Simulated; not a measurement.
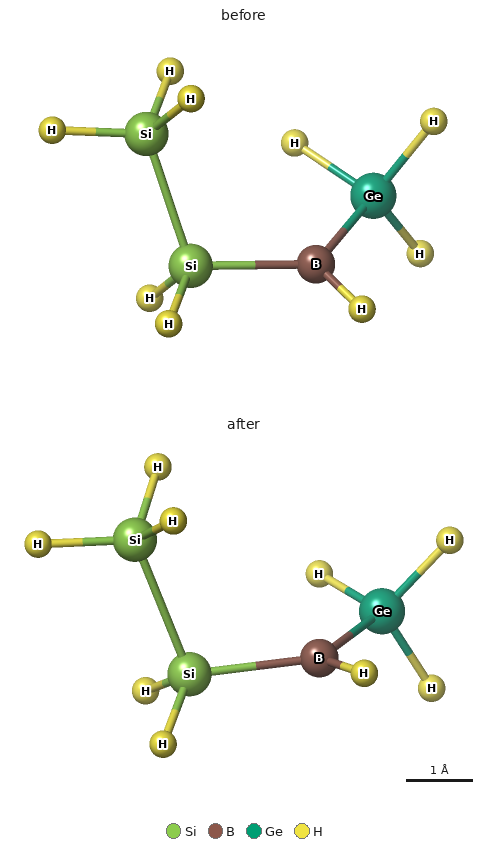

The structure of BGeSi2H9 before (top) and after (bottom) a relaxation, at one scale.

A ball-and-stick model, seen at a tilt.

The run was meant to prepare an end point of a later path (hydrogen shift) calculation, from a guessed geometry; whether the relaxed structure still is that end point isn't judged here.

The calculation used RKS BHLYP/def2-SVP.

Input file:
```yaml
crystal:
  periodic: [false, false, false]
  atoms:
    - { symbol: Si, position_ang: [-1.6432, -0.0975, 1.3071] }
    - { symbol: Si, position_ang: [0.2513, -1.0787, 0.9091] }
    - { symbol: B, position_ang: [1.3816, 0.1162, -0.1022] }
    - { symbol: Ge, position_ang: [0.9122, 0.8037, -1.9024] }
    - { symbol: H, position_ang: [-1.45, 1.1642, 2.0562] }
    - { symbol: H, position_ang: [-2.3174, 0.3139, 0.0103] }
    - { symbol: H, position_ang: [-2.5512, -0.9503, 2.0519] }
    - { symbol: H, position_ang: [0.0578, -2.2803, 0.12] }
    - { symbol: H, position_ang: [0.8944, -1.4053, 2.2319] }
    - { symbol: H, position_ang: [2.4556, 0.4472, 0.388] }
    - { symbol: H, position_ang: [-0.5656, 0.2095, -2.2236] }
    - { symbol: H, position_ang: [1.8875, 0.3558, -2.9509] }
    - { symbol: H, position_ang: [0.7075, 2.3669, -1.8805] }
basis:
  gaussian: { orbitals: def2-SVP }
hamiltonian:
  xc: { name: BHLYP }
relax:
  f_tol: 0.02
  max_steps: 50
```

Launched with:
```bash
dft run input.yaml --threads 2 --pin off --max-ram 3072MiB --backend cpu --events-out ev --progress --plain --runs-dir out
```

Q: Describe what moved and what it gained.

A: The energy falls by 57.0 kJ/mol in 12 geometry steps. The largest force component goes from 2.4 to 0.013 eV/Å. The largest moves after the best rigid fit, 0.73 Å, are those of H10 and H11. Largest moves by element: H 0.73 Å, Si 0.33 Å, Ge 0.27 Å, B 0.24 Å. Some distances before and after: Si1–Si2 2.170 → 2.364 Å, Ge4–H11 1.625 → 1.534 Å, B3–Ge4 1.983 → 2.068 Å, Si2–B3 1.931 → 2.001 Å. Among the angles between lasting bonds that change: B3–Ge4–H11 105.5° → 113.7°, B3–Si2–H8 107.8° → 113.5°, H12–Ge4–H13 113.0° → 107.5°. Among other motions, groups turn about Si2–B3 by about 30°. The run took 57 s on 2 threads of Intel(R) Xeon(R) Platinum 8488C (Sapphire Rapids), with other jobs on the host, peak memory 0.35 GiB.
